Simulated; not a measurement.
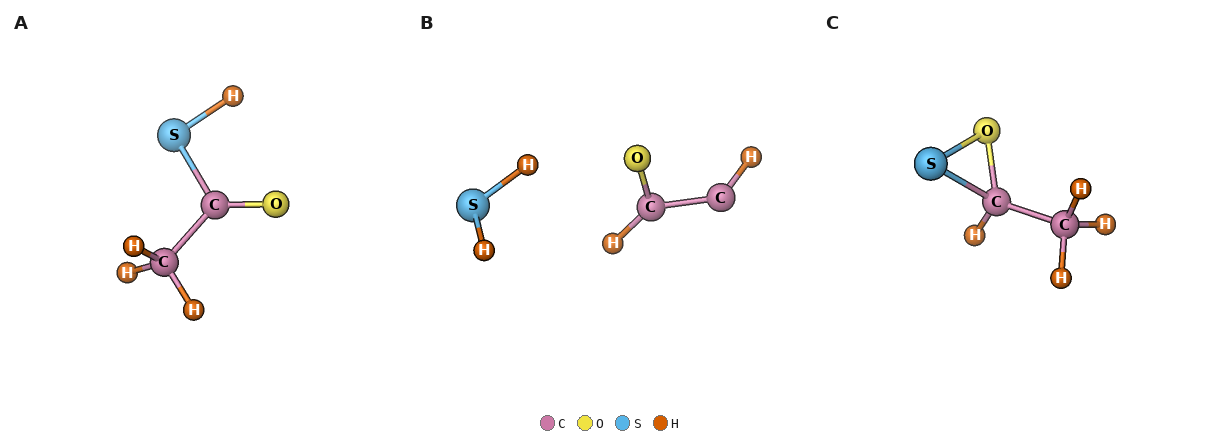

3 stationary structures of one formula. Geometries: PBE-D4/def2-SVP. Electronic energies: PBE-D4/def2-SVP, without zero-point energy. No frequency run is at hand to confirm each as a minimum. Each is one conformer, not always the lowest.

Which structure is the most stable?

A is lowest (C1); C lies 1.922 eV above it (C1), B lies 4.623 eV above it (C1).

Time and hardware: 3 timed runs behind this (inputs of 8 atoms) took 13 to 54 s of wall time each, on 2 threads of Arm Neoverse V2. The hosts were shared, so the times are rough. The program was a development build.
